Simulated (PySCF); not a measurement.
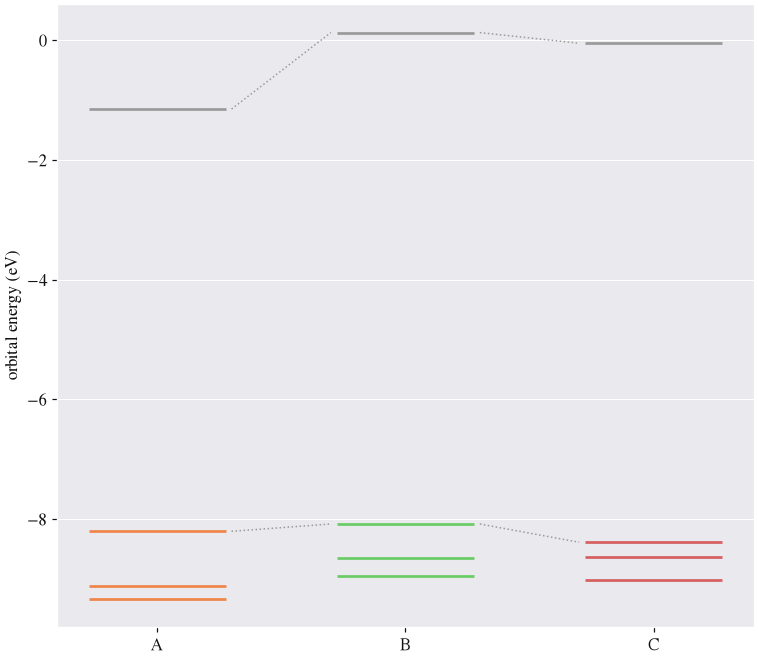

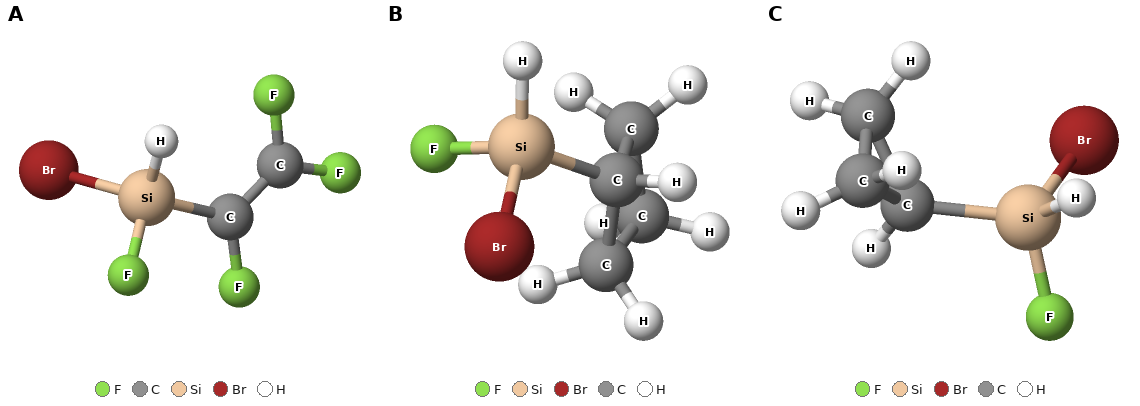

Related molecules: A is C₂HBrF₄Si, SMILES FC(F)=C(F)[Si@H](F)Br; B is C₄H₈BrFSi, SMILES F[Si@@H](Br)C1CCC1; C is C₃H₆BrFSi, SMILES F[Si@@H](Br)C1CC1. Frontier orbital energies, PBE0/def2-SVPD in PySCF, at a GFN2-xTB geometry (no frequency check); drawn are at most three filled levels and, in grey, the LUMO with any level within 0.03 eV of it; dotted lines join the HOMOs and the LUMOs.

What does the change do to the frontier levels?

From A to B the HOMO rises by 0.12 eV and the LUMO rises by 1.28 eV, so the separation goes from 7.05 to 8.21 eV. From A to C the HOMO falls by 0.18 eV and the LUMO rises by 1.10 eV, so the separation goes from 7.05 to 8.34 eV.

Caveats, for all or some of the runs: empty levels above zero depend strongly on the basis; one conformer of a flexible molecule; spin-orbit coupling is left out, and with Br it can shift these levels and split any degenerate set; the tight-binding geometry is rougher than a DFT one and adds to the error.

Time and hardware: 3 timed runs behind this (TDDFT PBE0/def2-SVPD; inputs of 9 to 15 atoms) took 63 s to 1.8 min of wall time each, on one thread of Arm Neoverse N1. The hosts were shared with other jobs.
